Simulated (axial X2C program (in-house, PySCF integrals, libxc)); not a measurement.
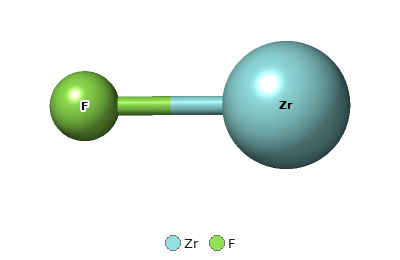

*The molecule at the reference distance of 2.127 Å.*

## ZrF⁻: relativistic diatomic calculation

System: ZrF⁻, single determinant with Ω = 2 (not the lowest found).
Method: PBE0, two-component X2C with atomic mean-field Coulomb and Gaunt terms, Zr dyall-acv3z, F dyall-av3z (cores contracted) (axial X2C program (in-house, PySCF integrals, libxc)).

**The input**
```
{"zs": [40, 9], "q": -1, "bas": ["dyall-acv3z", "dyall-av3z"], "levels": ["PBE0", "HF", "r2SCAN0"], "cc": true, "r0": 2.18, "thr": -1.0, "nmax": 90, "npts": 10, "nst": 2, "ntry": 6}
```

The line is the task of a batch: nuclear charges, charge, bases, the levels to run, a first guess of the distance and further settings. This report covers PBE0 with spin-orbit coupling. The log is that of the reference distance 2.127 Å.

Launched within a batch (the task file carries these settings):
```bash
python <driver script> task.json out
```

**Output**
```
two-component X2C + atomic mean field  PBE0
basis functions 224  fitting functions 1034  grid points 5079
iter        total energy     max residual
   1      -3692.156017427     5.38e+00
   2      -3696.426706919     7.40e-02
   3      -3695.504870761     1.68e-01
   4      -3696.552023698     4.00e-02
   5      -3696.585221225     9.49e-03
   6      -3696.587772254     7.00e-03
   7      -3696.588287897     5.99e-03
   8      -3696.588677914     6.43e-04
   9      -3696.588700108     5.41e-04
  10      -3696.588708054     1.13e-04
  11      -3696.588709947     6.72e-05
  12      -3696.588711144     3.32e-05
  13      -3696.588711594     1.19e-05
  14      -3696.588711657     3.85e-06
  15      -3696.588711661     1.22e-06
  16      -3696.588711661     6.30e-07
converged
one-electron -5291.35915942  Coulomb 1632.05758970  exact exchange -30.78363813  xc functional -94.46360365  nuclear repulsion 89.56454910  atomic mean-field constant -1.60444926
```

**The points of the curve**

| R (Å) | E (hartree) | dipole (D; origin at the first atom, positive when the second is positive) | highest filled (eV) | lowest empty (eV) |
| --- | --- | --- | --- | --- |
| 1.936 | −3696.596712 | 0.76 | 0.64 | 1.67 |
| 1.999 | −3696.595762 | 0.39 | 0.54 | 1.69 |
| 2.063 | −3696.592907 | 0.02 | 0.44 | 1.69 |
| 2.127 | −3696.588712 | −0.37 | 0.33 | 1.70 |
| 2.201 | −3696.582696 | −0.83 | 0.24 | 1.70 |

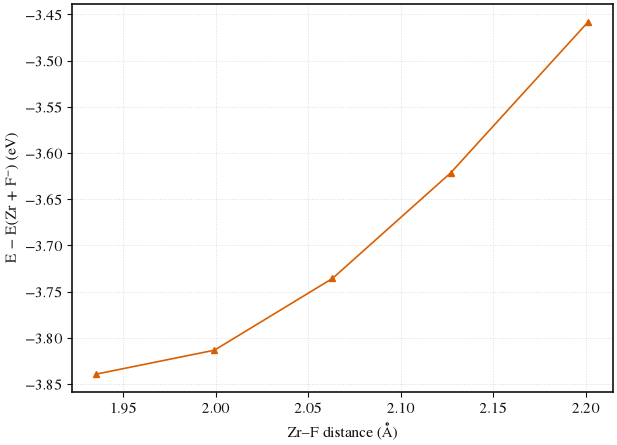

*Energy at 5 bond lengths, for one set of occupations held fixed; the line joins the points.*

The lowest point is at 1.94 Å, the end of the range, so no minimum is bracketed. The lowest point lies 3.84 eV below Zr + F⁻.

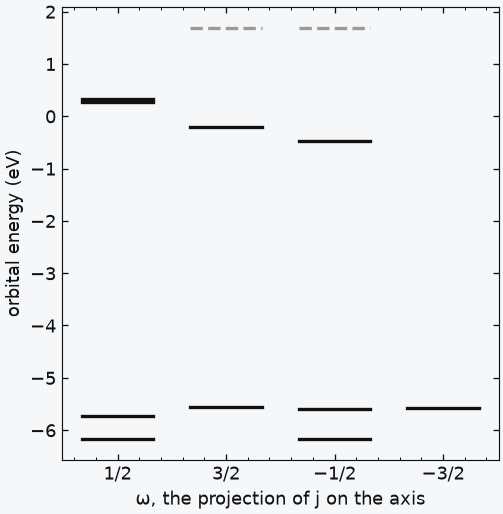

*Orbital energies near the frontier at 2.13 Å, filled (solid) and empty (dashed).*

The highest filled spinor (1/2; 78 % Zr d, 13 % Zr p) lies at 0.33 eV, the lowest empty one (−1/2; 100 % Zr p) at 1.70 eV. A filled level above zero is held only by the finite basis .

**Key numbers**

| quantity | value |
| --- | --- |
| outcome | converged; a filled level lies above zero |
| hardware | 1 thread of Arm Neoverse V2, 128 GiB of memory available, shared host |
| wall time | 6.8 s |

**Remarks**

The highest filled level (PBE0, up to 0.64 eV) lies above zero. That is common for anions, where the functional's self-interaction leaves the outer electrons unbound; only the finite basis holds them, so such levels depend on it. Limits: 5 of the 10 points asked for were kept.
